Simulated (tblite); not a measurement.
# Run report: C4H9BF2Si, frequency calculation

C4H9BF2Si, SMILES C=C[SiH2]CCB(F)F, computed with GFN2-xTB harmonic vibrations, gas phase (tblite 0.8.0).

It belongs to a series of runs on one base structure; here: H on Si replaced by vinyl.

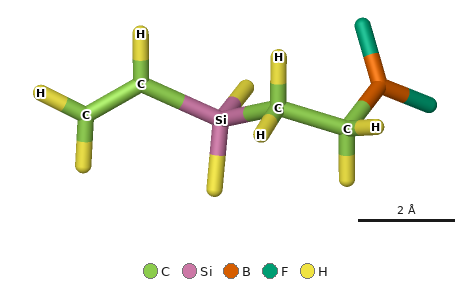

*The structure as given in the input (stick view, seen at an oblique angle).*

### Input
```
{"job": {"kind": "ir", "xc": "GFN2-xTB", "basis": "xTB"}, "charge": 0, "multiplicity": 1}
C     -3.390180     0.275335     0.165497
C     -2.196506     0.083448     0.703879
Si    -0.568302     0.639292    -0.058198
C      0.553288    -0.890847    -0.241188
C      1.965036    -0.516386    -0.710071
B      2.782998     0.314231     0.347781
F      3.812898     1.075587     0.028032
F      2.531408     0.292418     1.641886
H     -3.507278     0.774976    -0.782400
H     -4.303254    -0.056014     0.636997
H     -2.146367    -0.423939     1.661057
H      0.070738     1.636432     0.809900
H     -0.791982     1.222370    -1.389252
H      0.115720    -1.595930    -0.950442
H      0.626014    -1.414133     0.713085
H      2.527362    -1.431644    -0.930402
H      1.911409     0.026835    -1.656070
```

The first line tells a small driver script what to run in tblite; the rest is the geometry in Å.

Machine: 1 CPU thread, shared host.

Launch command:
```bash
OMP_NUM_THREADS=1 python <driver script> task.json out
```

### The program's output
```
mode    cm-1     km/mol
  1      21.0      0.24
  2      25.1      0.09
  3      40.4      0.02
  4      79.2      1.55
  5     126.2      0.18
  6     171.0      1.93
  7     243.0      3.32
  8     299.5      0.46
  9     369.5     23.09
 10     408.7     13.36
 11     440.7     24.82
 12     486.1     16.62
 13     498.2     34.01
 14     576.8     17.03
 15     685.0     65.08
 16     695.3     93.13
 17     723.0     32.62
 18     747.5    302.09
 19     783.1    223.06
 20     792.0     65.02
 21     846.6     55.35
 22     920.3     17.05
 23    1008.3      8.49
 24    1028.1     13.84
 25    1059.1      3.39
 26    1076.1      9.32
 27    1140.6      9.36
 28    1232.4    249.05
 29    1272.5    219.35
 30    1275.2    129.56
 31    1290.1     21.87
 32    1328.0    180.75
 33    1421.6      2.01
 34    1463.0      7.76
 35    1480.1      3.78
 36    1671.0     17.94
 37    2202.9    378.86
 38    2222.5    236.10
 39    2919.4     29.84
 40    2968.1     35.14
 41    2982.2     21.29
 42    2990.8     36.39
 43    3019.8     40.98
 44    3072.8     43.54
 45    3103.1     45.65
```

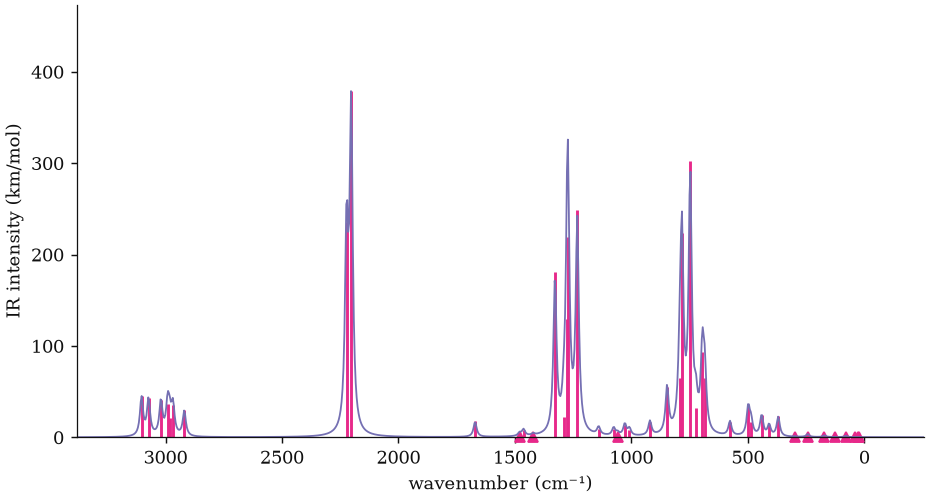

*Harmonic infrared spectrum, unscaled: sticks (degenerate modes added up, dark ones marked on the axis) with a Lorentzian envelope of 16 cm⁻¹ full width, scaled to the tallest stick.*

45 modes from 21 to 3103 cm⁻¹, none imaginary. The strongest line is at 2203 cm⁻¹ (379 km/mol).

### Results in brief

| quantity | value |
| --- | --- |
| outcome | converged |
| total energy | −697.4017 eV |
| zero-point energy | 76.0610 kcal/mol |
| wall time | 0.62 s |
| peak memory | 0.18 GiB |

Hardware used: one thread of Arm Neoverse V1. The machine was shared with other jobs.
